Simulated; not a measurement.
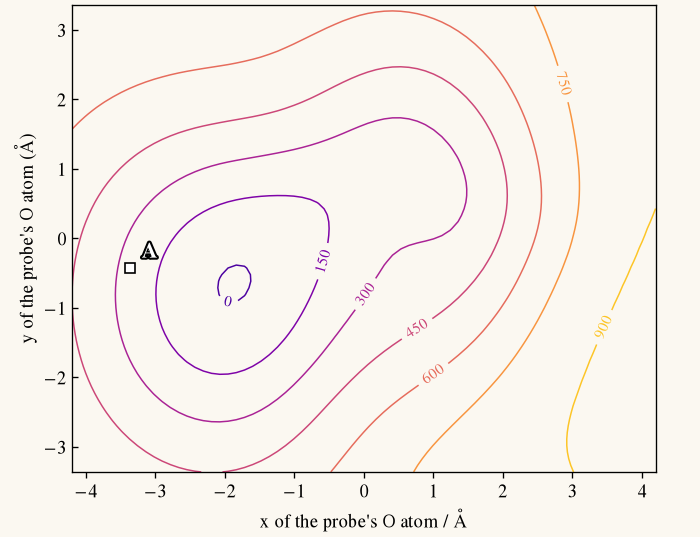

CH₃FGaN (SMILES F[CH]1[NH][GaH]1) with the probe H2O. The probe is moved over a plane parallel to the molecule's main plane, 3.81 Å above it. The first coordinate is: x of the probe's O atom; the second: y of the probe's O atom. Nothing is relaxed (molecule and probe rigid, the probe upright with O nearest the plane). Grid: 21 × 17 points. Energies: cm⁻¹, counted from the lowest grid point. Computed with RKS PBE0-D4/def2-SVPD.

In the figure: contour lines labelled in cm⁻¹, the point A. Between grid points the surface is interpolated.

Is A at rest? If not, where is it pushed?

Answer. A, at x of the probe's O atom = −3.36 Å, y of the probe's O atom = −0.42 Å, is not a stationary point. The computed force is 0.032 eV/Å in the plane, pointing right in the picture (components 0.032 and −0.006 eV/Å).

Run time: a run of the calculation behind this (10 atoms in its input) took 26 min on one thread of AMD EPYC 9R45 (Zen 5). The host was shared, and the program was a development build.
